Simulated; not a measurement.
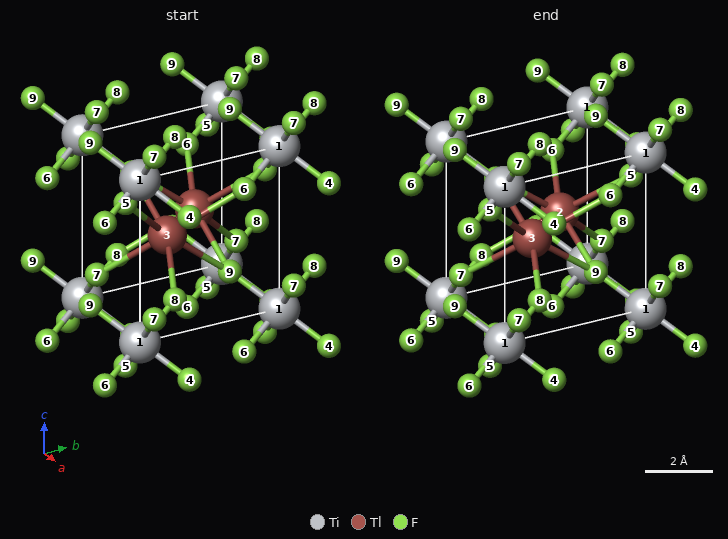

The structure of solid TiTl$_{2}$F$_{6}$ (built on the CaAs2O6-162 type type) before (left) and after (right) a relaxation, at one scale.

Style: ball-and-stick. Shown: the cell of the calculation, slightly off an axis.

All numbers below come from DFT, r2SCAN+rVV10, plane waves, PAW. (plane-wave cutoff 500 eV; k-point mesh 6 × 6 × 4; occupations fermi dirac; smearing width 0.03 eV; no spin polarisation; cell and atoms relaxed; force threshold 0.01 eV/Å; at most 120 steps)

### Summarise the run.

The largest moves relative to the cell, 0.034 Å, are those of F4, F5, F6, F7, F8 and F9. F5 goes along [1 0 −3]. Tl and Ti stay in place. The volume changes by −1.8 %, with a = b 6.137 → 6.205 Å (+1.1 %), c 5.060 → 4.862 Å (−3.9 %). Among the contacts that change: Tl2–F4 2.756 → 2.740 Å. The space group stays P-31m (No. 162). After 4 accepted moves (5 points after the start) the energy has fallen by 1.6 meV per atom. Largest force component: 0.013 eV/Å at the start, 0.0024 eV/Å at the end. Pressure: −0.56 GPa at the start and 0.01 GPa at the end. The SCF was repeated once at an unchanged geometry on a basis and grid sized afresh for the cell, which shifted the energy by 0.2 meV per atom at most.

Cost: the r2SCAN+rVV10 relaxation behind this (9 atoms in its input) took 41 s of wall time on 4 threads of Arm Neoverse V2, with a peak memory of 1.2 GiB. The command was `dft run input.yaml --threads 4 --pin off --max-ram 4608MiB --backend cpu --events-out ev --progress --plain --runs-dir out`. The host was shared, and the program was a development build.
